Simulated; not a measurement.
## Structural relaxation of random alloy of the monolayer 2H MoS2-MoSe2 line, x = 0.12 (75 atoms)

Wanted: the relaxed structure of random alloy of the monolayer 2H MoS2-MoSe2 line, x = 0.12 (75 atoms) and its electronic structure.

Program: an electronic-structure code. Level of theory: Kohn-Sham DFT, PBE, PAW (set soft_2, large core), plane waves. Results are calculated unless marked as measured.

### 1. Starting point

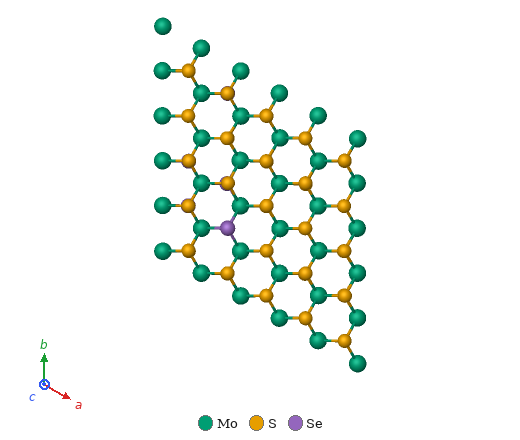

Start, viewed from above; molybdenum teal, sulfur orange, selenium purple. Bonds to atoms that aren't drawn are left out. Some periodic images of atoms are drawn too.

The cell holds 75 atoms: 25 Mo, 44 S and 6 Se. Its edges and angles: a = 15.988 Å, b = 15.987 Å, c = 18.500 Å, α = 90.0°, β = 90.0°, γ = 120.0°. It derives from MoS2 (monolayer 2H MoS2-MoSe2) and MoSe2, repeated 5×5×1. Monolayer 2H MoS2-MoSe2: 75 atoms, 6 of 50 S sites given to Se at random, cell and internal coordinates interpolated linearly between the end members (Vegard's rule); not relaxed, displaced by a Gaussian of 0.02 Å. Lattice constants are starting values near those of PBE. Vacuum lies along c.

What the set-up can't give: The host structure and its lattice constant were typed by rule, without a check against the phase diagram. Only the Γ point is sampled in the main run, in a cell whose shortest periodic width is 14 Å.

### 2. Single point at the start

The forces at the start show how far the geometry lies from a minimum of this functional.

input.yaml reads:

```yaml
crystal:
  lattice:
    - [15.9875, 0.0, 0.0]
    - [-7.99375, 13.84558, 0.0]
    - [0.0, 0.0, 18.5]
  atoms:
    - { symbol: Mo, position: [0.00159, 0.99912, 0.49943] }
    - { symbol: S, position: [0.13262, 0.06792, 0.58282] }
    - { symbol: S, position: [0.13497, 0.06557, 0.41504] }
    - { symbol: Mo, position: [0.00074, 0.20211, 0.49777] }
    - { symbol: S, position: [0.13265, 0.26611, 0.58653] }
    - { symbol: Se, position: [0.13183, 0.26642, 0.41375] }
    - { symbol: Mo, position: [0.00047, 0.40084, 0.49881] }
    - { symbol: S, position: [0.13542, 0.46797, 0.58585] }
    - { symbol: Se, position: [0.13397, 0.46568, 0.41456] }
    - { symbol: Mo, position: [0.99864, 0.59961, 0.50057] }
    - { symbol: S, position: [0.13218, 0.66609, 0.58456] }
    - { symbol: S, position: [0.13179, 0.6657, 0.41468] }
    - { symbol: Mo, position: [0.99877, 0.80034, 0.50179] }
    - { symbol: S, position: [0.13412, 0.86639, 0.58434] }
    - { symbol: S, position: [0.13362, 0.86911, 0.41475] }
    - { symbol: Mo, position: [0.19934, 0.00028, 0.50227] }
    - { symbol: S, position: [0.33393, 0.06756, 0.58563] }
    - { symbol: S, position: [0.33207, 0.06502, 0.41432] }
    - { symbol: Mo, position: [0.20016, 0.20085, 0.50091] }
    - { symbol: Se, position: [0.3347, 0.26708, 0.58626] }
    - { symbol: Se, position: [0.33329, 0.26848, 0.41525] }
    - { symbol: Mo, position: [0.19998, 0.40071, 0.49992] }
    - { symbol: S, position: [0.33585, 0.46886, 0.58767] }
    - { symbol: Se, position: [0.33054, 0.46458, 0.41415] }
    - { symbol: Mo, position: [0.20083, 0.60127, 0.50034] }
    - { symbol: S, position: [0.33058, 0.66622, 0.5862] }
    - { symbol: S, position: [0.33417, 0.66777, 0.41446] }
    - { symbol: Mo, position: [0.19988, 0.80027, 0.50044] }
    - { symbol: S, position: [0.33367, 0.86684, 0.58458] }
    - { symbol: Se, position: [0.33389, 0.86684, 0.41592] }
    - { symbol: Mo, position: [0.40163, 0.00027, 0.49959] }
    - { symbol: S, position: [0.53284, 0.06728, 0.58539] }
    - { symbol: S, position: [0.53293, 0.06673, 0.41403] }
    - { symbol: Mo, position: [0.40055, 0.19935, 0.50132] }
    - { symbol: S, position: [0.53427, 0.26752, 0.58412] }
    - { symbol: S, position: [0.53408, 0.26774, 0.41366] }
    - { symbol: Mo, position: [0.39969, 0.40005, 0.49852] }
    - { symbol: S, position: [0.53434, 0.46789, 0.58437] }
    - { symbol: S, position: [0.53282, 0.46477, 0.41465] }
    - { symbol: Mo, position: [0.39879, 0.60162, 0.50044] }
    - { symbol: S, position: [0.53274, 0.66555, 0.58668] }
    - { symbol: S, position: [0.53445, 0.66398, 0.41603] }
    - { symbol: Mo, position: [0.40228, 0.80049, 0.4987] }
    - { symbol: S, position: [0.53428, 0.86641, 0.58465] }
    - { symbol: S, position: [0.53219, 0.86746, 0.41555] }
    - { symbol: Mo, position: [0.5996, 0.00075, 0.49876] }
    - { symbol: S, position: [0.73437, 0.06673, 0.5851] }
    - { symbol: S, position: [0.73383, 0.06792, 0.41551] }
    - { symbol: Mo, position: [0.60076, 0.2002, 0.50008] }
    - { symbol: S, position: [0.73427, 0.267, 0.58604] }
    - { symbol: S, position: [0.73119, 0.26315, 0.41582] }
    - { symbol: Mo, position: [0.60305, 0.40064, 0.49989] }
    - { symbol: S, position: [0.73308, 0.46649, 0.58532] }
    - { symbol: S, position: [0.73156, 0.46592, 0.41362] }
    - { symbol: Mo, position: [0.6001, 0.59957, 0.50054] }
    - { symbol: S, position: [0.73383, 0.66809, 0.58553] }
    - { symbol: S, position: [0.7347, 0.66393, 0.414] }
    - { symbol: Mo, position: [0.60295, 0.80365, 0.49973] }
    - { symbol: S, position: [0.73322, 0.86634, 0.58674] }
    - { symbol: S, position: [0.73347, 0.86765, 0.41435] }
    - { symbol: Mo, position: [0.79863, 0.00045, 0.50054] }
    - { symbol: S, position: [0.93487, 0.06651, 0.58464] }
    - { symbol: S, position: [0.93421, 0.06701, 0.415] }
    - { symbol: Mo, position: [0.80075, 0.20168, 0.5004] }
    - { symbol: S, position: [0.93652, 0.26827, 0.58602] }
    - { symbol: S, position: [0.93173, 0.26754, 0.41515] }
    - { symbol: Mo, position: [0.80177, 0.40151, 0.49957] }
    - { symbol: S, position: [0.93396, 0.46585, 0.58742] }
    - { symbol: S, position: [0.9304, 0.46412, 0.41291] }
    - { symbol: Mo, position: [0.79808, 0.59838, 0.50211] }
    - { symbol: S, position: [0.93196, 0.66473, 0.58651] }
    - { symbol: S, position: [0.93171, 0.66488, 0.41564] }
    - { symbol: Mo, position: [0.80047, 0.79937, 0.50152] }
    - { symbol: S, position: [0.93466, 0.869, 0.58585] }
    - { symbol: S, position: [0.93536, 0.86682, 0.41338] }
kpoints:
  mp_grid: { grid: [1, 1, 1] }
hamiltonian:
  xc: pbe
  pseudopotentials: { kind: paw, core: large }
scf:
  occupations: { method: fermi_dirac, width: 0.025 }
output:
  forces: true
```

Command:

```sh
$ dft run input.yaml --threads 6 --pin off --max-ram 102400MiB --backend cuda --events-out ev --progress --plain --runs-dir out
```

Numbers of over 12 decimals in the logs are rounded to 6 here.

The program printed:

```text
Engine: dft, x86_64-unknown-linux-gnu
Pseudopotentials: kind: paw
Pseudopotential: Mo, paw, valence charge 14, recommended cutoff 420 eV (normal), Mo.paw
Pseudopotential: S, paw, valence charge 6, recommended cutoff 420 eV (normal), S.paw
Pseudopotential: Se, paw, valence charge 6, recommended cutoff 420 eV (normal), Se.paw#standard-large-core
[... 5 lines on functional and potentials left out ...]
device memory: the entry about to start is reckoned to put 6.8 GiB on a device that reports 73.8 GiB free
GPU FFT provider: cuFFT
GPU libraries: cuBLAS 13.8.2, cuFFT 12.4.0, cuSOLVER 12.3.4
Crystal: 75 atoms, lattice volume = 4095.090 Å³
Basis set: ecut = 420 eV, 80065 PW (Γ), exchange–correlation on 216×216×250 points (8 copies of the dense FFT grid, shifted against one another)
Bands: 400, of which v1, the nominal top of the filled ones, is band 325 counted from 1 (324 counted from 0)
Symmetry: 1 space group operations
Space group: P1 (ITA 1), of the structure as read, at distance tolerance 1.6e-4 Å
k-points: 1
[... 7 lines on functional and potentials left out ...]
Initial density: superposition of atomic densities (neutral atoms: chi_scale 0, normalization atom)
Initial wavefunctions: pseudopotential atomic-orbital guess
GPU buffer pool allocated for 1458000 grid points (all kernels)
GPU transforms: local potential and band sums: pruned to the plane-wave sphere, on 108×108×125
Functional: x = pbe(κ = 0.804, μ = 0.219515), c = pbe(β = 0.066725)
SCF iter   1: F=—  HF=-179159.554671 eV  |F-HF|=—  |Δ(HF+E_count)|=         —  Δρ=5.05e-2  dr2=1.64e2  ethr=3.10e-3  ⟨swp⟩=8.0  Hψ=1815  notcnv=0  defer=5
preconditioner: auto → Resta (q_TF=auto, 2.008 Å⁻¹)  ε∞=3.1  [insulator: Δε(μ)=1.872 eV  Ē_g=8.440 eV  σ=0.025 eV  W_gap=1.00  n_scr=562 (ndim 8)  ℏωp=12.3 eV  f_vac=0.625  D(μ)=0.00/eV (n_scr^D=0)  ε∞_Penn≈3.1  vacuum switching on, ρ_ref=5.2e-3 e/Å³]
SCF iter   2: F=—  HF=-179139.625770 eV  |F-HF|=—  |Δ(HF+E_count)|=    1.99e1  Δρ=3.16e-2  dr2=1.25e2  ethr=3.10e-3  ⟨swp⟩=4.0  Hψ=953  notcnv=0  defer=63
SCF iter   3: F=—  HF=-179124.874077 eV  |F-HF|=—  |Δ(HF+E_count)|=    1.48e1  Δρ=1.29e-2  dr2=6.87e0  ethr=3.10e-3  ⟨swp⟩=5.0  Hψ=1025  notcnv=0  defer=28
automatic band count: iteration 3 solves 377 bands in place of 400: the levels show a gap, and the empty bands left out lie too high to hold charge; the band table lists the bands solved (type scf.n_extra_bands for more)
SCF iter   4: F=—  HF=-179124.262005 eV  |F-HF|=—  |Δ(HF+E_count)|=   6.12e-1  Δρ=7.81e-3  dr2=9.97e0  ethr=1.06e-3  ⟨swp⟩=5.0  Hψ=1143  notcnv=0  defer=37
SCF iter   5: F=—  HF=-179123.438771 eV  |F-HF|=—  |Δ(HF+E_count)|=   8.23e-1  Δρ=2.93e-3  dr2=4.98e-1  ethr=1.06e-3  ⟨swp⟩=5.0  Hψ=998  notcnv=0  defer=28
SCF iter   6: F=—  HF=-179123.380256 eV  |F-HF|=—  |Δ(HF+E_count)|=   5.85e-2  Δρ=1.21e-3  dr2=1.53e-1  ethr=7.66e-5  ⟨swp⟩=4.0  Hψ=699  notcnv=0  defer=28
SCF iter   7: F=—  HF=-179123.374901 eV  |F-HF|=—  |Δ(HF+E_count)|=   5.36e-3  Δρ=8.06e-4  dr2=6.15e-2  ethr=2.36e-5  ⟨swp⟩=3.0  Hψ=533  notcnv=0  defer=28
SCF iter   8: F=—  HF=-179123.369351 eV  |F-HF|=—  |Δ(HF+E_count)|=   5.55e-3  Δρ=2.79e-4  dr2=4.22e-3  ethr=9.47e-6  ⟨swp⟩=3.0  Hψ=537  notcnv=0  defer=28
SCF iter   9: F=—  HF=-179123.368199 eV  |F-HF|=—  |Δ(HF+E_count)|=   1.15e-3  Δρ=2.37e-4  dr2=4.84e-3  ethr=6.49e-7  ⟨swp⟩=2.0  Hψ=649  notcnv=0  defer=28
SCF iter  10: F=—  HF=-179123.368679 eV  |F-HF|=—  |Δ(HF+E_count)|=   4.80e-4  Δρ=8.80e-5  dr2=1.23e-3  ethr=6.49e-7  ⟨swp⟩=3.0  Hψ=577  notcnv=0  defer=28
SCF iter  11: F=—  HF=-179123.367727 eV  |F-HF|=—  |Δ(HF+E_count)|=   9.52e-4  Δρ=4.42e-5  dr2=2.07e-4  ethr=1.88e-7  ⟨swp⟩=3.0  Hψ=554  notcnv=0  defer=28
SCF iter  12: F=—  HF=-179123.367736 eV  |F-HF|=—  |Δ(HF+E_count)|=   8.28e-6  Δρ=1.51e-5  dr2=1.47e-5  ethr=3.19e-8  ⟨swp⟩=3.0  Hψ=529  notcnv=0  defer=28
SCF iter  13: F=—  HF=-179123.368663 eV  |F-HF|=—  |Δ(HF+E_count)|=   9.27e-4  Δρ=9.50e-6  dr2=3.50e-6  ethr=2.27e-9  ⟨swp⟩=2.0  Hψ=622  notcnv=0  defer=28
SCF iter  14: F=—  HF=-179123.368664 eV  |F-HF|=—  |Δ(HF+E_count)|=   1.84e-6  Δρ=6.99e-6  dr2=6.83e-6  ethr=5.38e-10  ⟨swp⟩=2.0  Hψ=524  notcnv=0  defer=28
SCF iter  15: F=—  HF=-179123.368664 eV  |F-HF|=—  |Δ(HF+E_count)|=   2.69e-7  Δρ=2.28e-6  dr2=2.06e-7  ethr=5.38e-10  ⟨swp⟩=2.0  Hψ=533  notcnv=0  defer=28
SCF iter  16: F=—  HF=-179123.368664 eV  |F-HF|=—  |Δ(HF+E_count)|=   9.18e-8  Δρ=1.58e-6  dr2=2.54e-7  ethr=1.54e-11  ⟨swp⟩=5.0  Hψ=1377  notcnv=0
SCF iter  17: F=-179123.368664 eV  HF=-179123.368664 eV  |F-HF|=4.12e-8  |Δ(HF+E_count)|=   4.80e-9  Δρ=9.47e-7  dr2=7.53e-8  ethr=1.54e-11  ⟨swp⟩=3.0  Hψ=1206  notcnv=0
SCF 1 converged in 17 iterations: F = -179123.368664 eV  dr2 = 7.53e-8
  greatest PAW one-centre occupation: 0.998 electrons in one spin orbital (limit 2), on the Mo atom at site 36 (counted from 0), in its partial waves of l = 0
SCF converged after 17 iterations
Free energy (F): -179123.368664 eV
Harris-Foulkes:  -179123.368664 eV  (|F-HF|=4.12e-8)
Internal energy: -179123.368664 eV  (E = F + TS)
E sigma→0 (E₀):  -179123.368664 eV
Fermi energy:    0.390672 eV
--- Per-component energies (eV) ---
  E_band       = -10864.728204
  E_kinetic    = 16336.004685
  E_local      = -353561.004009  (includes V_loc(G=0)·N_el)
  E_nonlocal   = 5133.244051
  E_hartree    = 167577.905010
  E_xc         = -10010.691521
  E_vxc        = -10073.385907  (∫ρ·V_xc dr)
  E_paw        = -119663.776482  (= ΣΔE_a)
  E_vpaw       = -3855.349098  (= ΣTr[D̂ρ^β])
  E_aug_tail   = 0.001100  (compensation charges beyond the density's cutoff)
  E_ewald      = 115064.948502
  E_smearing   = -0.000000  (= −TS)
  E_closure    = 0.000000  (closes the sum)
  Σ components = -179123.368664   (vs F -179123.368664, Δ=0.00e0)
--- Forces (eV/Å), atoms counted from 1 ---
  atom   1  Mo    -0.66143313     0.16989094    -0.28934331
  atom   2  S      0.11312404    -0.16645438     0.64608860
  atom   3  S     -0.13036944     0.19347321     0.27156265
  atom   4  Mo    -0.87211937    -1.05231684     2.06093109
  atom   5  S     -0.14091011     0.16402960    -0.62964679
  atom   6  Se     0.43465175     0.14037276    -2.45839847
  atom   7  Mo    -0.93868829    -0.39920210     1.63476003
  atom   8  S     -0.31988567    -0.03436218    -0.52318243
  atom   9  Se    -0.31262768     0.54121286    -2.56630315
  atom  10  Mo     0.21433265    -0.43927387    -0.18850125
  atom  11  S      0.01171454     0.07430886    -0.13274317
  atom  12  S     -0.03786557     0.16080401     0.40936035
  atom  13  Mo     0.44247648    -0.26829516    -0.68478499
  atom  14  S     -0.22998510     0.00750613     0.25767775
[...]
atom  74  S     -0.03848644    -0.23804480    -0.17223172
  atom  75  S     -0.27537992    -0.21198341     0.77797260
  max |Σ_I F_I| component: 2.32e-5 eV/Å
```

It took 4.3 s on 1 × NVIDIA H100 80GB HBM3 with 6 threads of AMD EPYC 7R13 (Zen 3), shared host; peak memory 1.6 GiB.

That memory is the host's; the program planned up to 6.8 GiB on the GPU.

The program notes that potentials were chosen by core size.

The run gave:

| Quantity | Value |
| --- | --- |
| free energy | -179123.3687 eV |
| free energy per atom | -2388.3116 eV/atom |
| SCF cycles | 17 |
| r.m.s. force component | 0.7024 eV/Å |
| longest force | 3.401 eV/Å |
| Fermi energy | 0.3907 eV |

The r.m.s. force component of 0.70 eV/Å sets the starting point.

Length of the force by element:

| element | coordination | atoms | mean length of the force (eV/Å) | spread | least | most |
| --- | --- | --- | --- | --- | --- | --- |
| Mo | all | 25 | 1.28 | 0.758 | 0.337 | 3.40 |
| S | all | 44 | 0.528 | 0.232 | 0.12 | 0.972 |
| Se | all | 6 | 2.60 | 0.198 | 2.28 | 2.89 |

### 3. Relaxation

With the cell held, the atoms are moved downhill towards a nearby minimum.

Edit input.yaml of step 2 so:

```diff
@@ -16 +16,4 @@
   forces: true
+relax:
+  f_tol: 0.04
+  max_steps: 150
```

The program printed:

```text
[...]
GPU FFT provider: cuFFT
GPU libraries: cuBLAS 13.8.2, cuFFT 12.4.0, cuSOLVER 12.3.4
Crystal: 75 atoms, lattice volume = 4095.090 Å³
Basis set: ecut = 420 eV, 80065 PW (Γ), exchange–correlation on 216×216×250 points (8 copies of the dense FFT grid, shifted against one another)
Bands: 400, of which v1, the nominal top of the filled ones, is band 325 counted from 1 (324 counted from 0)
Symmetry: 1 space group operations
[...]
k-points: 1
[...]
GPU buffer pool allocated for 1458000 grid points (all kernels)
[...]
SCF iter   1: F=—  HF=-179159.554631 eV  |F-HF|=—  |Δ(HF+E_count)|=         —  Δρ=5.05e-2  dr2=1.64e2  ethr=3.10e-3  ⟨swp⟩=8.0  Hψ=1815  notcnv=0  defer=5
[...]
SCF iter  12: F=-179123.368659 eV  HF=-179123.368662 eV  |F-HF|=2.48e-6  |Δ(HF+E_count)|=   1.63e-5  Δρ=1.43e-5  dr2=1.11e-5  ethr=6.15e-9  ⟨swp⟩=3.0  Hψ=1518  notcnv=0
SCF 1 converged in 12 iterations: F = -179123.368659 eV  dr2 = 1.11e-5
[...]
relax step   1: F+E_penalty+E_count = -179123.36865938 eV  Δ(F+E_penalty+E_count) = +0.000e0 eV  max|allowed force component| = 3.360e0 eV/Å  Δτ_max = 0.0000 Å  (12 SCF iters, dr2 threshold 4.00e-5 eV, accepted)
[...]
relax step   2: F+E_penalty+E_count = -179125.05374469 eV  Δ(F+E_penalty+E_count) = -1.685e0 eV  max|allowed force component| = 7.386e-1 eV/Å  Δτ_max = 0.1964 Å  (8 SCF iters, dr2 threshold 1.00e-4 eV, accepted)
[...]
relax step   3: F+E_penalty+E_count = -179125.36710626 eV  Δ(F+E_penalty+E_count) = -3.134e-1 eV  max|allowed force component| = 1.841e-1 eV/Å  Δτ_max = 0.0826 Å  (8 SCF iters, dr2 threshold 3.41e-5 eV, accepted)
[...]
relax step   4: F+E_penalty+E_count = -179125.37181497 eV  Δ(F+E_penalty+E_count) = -4.709e-3 eV  max|allowed force component| = 4.227e-3 eV/Å  Δτ_max = 0.0157 Å  (7 SCF iters, dr2 threshold 2.12e-6 eV, accepted)
[...]
relax step   5: F+E_penalty+E_count = -179125.37181499 eV  Δ(F+E_penalty+E_count) = -2.160e-8 eV  max|allowed force component| = 4.247e-3 eV/Å  Δτ_max = 0.0000 Å  (4 SCF iters, accepted)
SCF converged after 4 iterations
Free energy (F): -179125.371815 eV
[...]
Internal energy: -179125.371815 eV  (E = F + TS)
E sigma→0 (E₀):  -179125.371815 eV
Fermi energy:    0.429106 eV
[...]
--- Forces (eV/Å), atoms counted from 1 ---
  atom   1  Mo    -0.00033237     0.00169346    -0.00013617
  atom   2  S      0.00047075     0.00031373     0.00024581
  atom   3  S      0.00016777     0.00056121    -0.00108049
  atom   4  Mo     0.00004526    -0.00119592     0.00066062
  atom   5  S     -0.00020981    -0.00051622    -0.00087103
  atom   6  Se    -0.00177583    -0.00033475    -0.00222897
  atom   7  Mo    -0.00013569    -0.00031345     0.00097817
  atom   8  S     -0.00009858     0.00035126    -0.00350405
  atom   9  Se    -0.00087100     0.00091959    -0.00283295
  atom  10  Mo    -0.00048424    -0.00009378     0.00030240
  atom  11  S      0.00052053    -0.00005502    -0.00066672
  atom  12  S      0.00077751    -0.00038395     0.00036391
  atom  13  Mo     0.00078345    -0.00038901     0.00002024
  atom  14  S      0.00093707     0.00009439     0.00113793
[...]
atom  74  S      0.00024645     0.00016566     0.00074095
  atom  75  S      0.00028409     0.00017018     0.00041895
  max |Σ_I F_I| component: 7.83e-5 eV/Å
--- Relaxed structure (5 steps of the walk, 5 accepted, 0 SCFs on fresh bases) ---
  F+E_penalty+E_count = -179125.37181499 eV   max|allowed force component| = 4.247e-3 eV/Å
  atoms:
    - { symbol: Mo, position: [-0.000810937, 0.999074, 0.501047] }
    - { symbol: S, position: [0.132650, 0.066063, 0.584856] }
    - { symbol: S, position: [0.131646, 0.063487, 0.416236] }
    - { symbol: Mo, position: [-0.00249597, 0.198775, 0.499303] }
[...]
- { symbol: S, position: [0.932584, 0.865772, 0.417232] }
```

Elapsed: 12 s, on 1 × NVIDIA H100 80GB HBM3 with 6 threads; peak memory 1.7 GiB.

That memory is the host's; the program planned up to 6.8 GiB on the GPU.

Relaxation path:

```csv
step,energy less that of the first step (eV),largest force component (eV/Å)
1,0.0000,3.3603
2,-1.6851,0.7386
3,-1.9984,0.1841
4,-2.0032,0.0042
5,-2.0032,0.0042
```

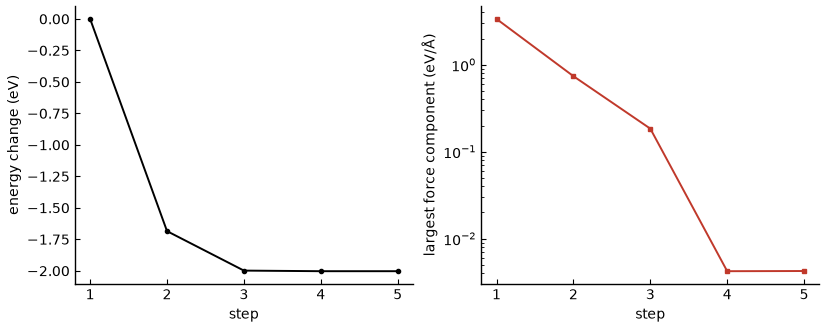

Energy and largest force along the relaxation.

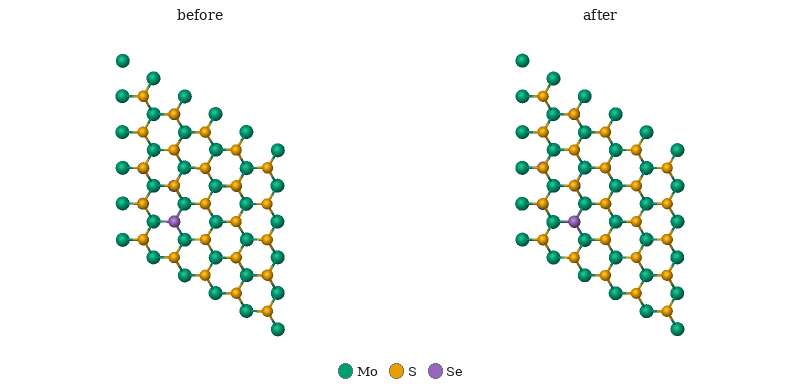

The structure before and after the relaxation, drawn at the same scale. Bonds to atoms that aren't drawn are left out.

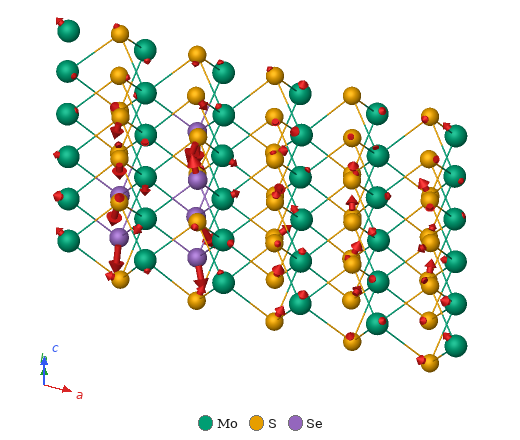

Displacements in the relaxation, exaggerated; the longest in the cell stands for 0.19 Å. Bonds to atoms that aren't drawn are left out. Some periodic images of atoms are drawn too.

The atoms that moved most (Å):

| atom | dx | dy | dz | length |
| --- | --- | --- | --- | --- |
| Se9 | -0.059 | 0.031 | -0.179 | 0.191 |
| Se24 | 0.059 | 0.064 | -0.169 | 0.190 |
| Se30 | -0.008 | 0.007 | -0.169 | 0.169 |
| Se6 | 0.003 | -0.038 | -0.161 | 0.166 |
| Se21 | 0.054 | -0.042 | -0.127 | 0.145 |
| S23 | -0.039 | -0.018 | -0.123 | 0.130 |
| Se20 | -0.026 | 0.000 | 0.105 | 0.108 |
| S5 | -0.010 | 0.018 | -0.102 | 0.104 |

The relaxation changed the energy by -26.7 meV/atom, and atoms moved by 0.067 Å r.m.s., 0.19 Å at most.

(Continued in part 2 of 3.)

[Logs are printed without paths, hosts, clocks, repeated set-up lines and the standing remarks that a program may print on its own settings, such as how far it seeks lower states.]

[Hosts, paths, dates, database ids (printed as entryN), source tags and the programs' standing remarks are cut or masked in the printed files.]
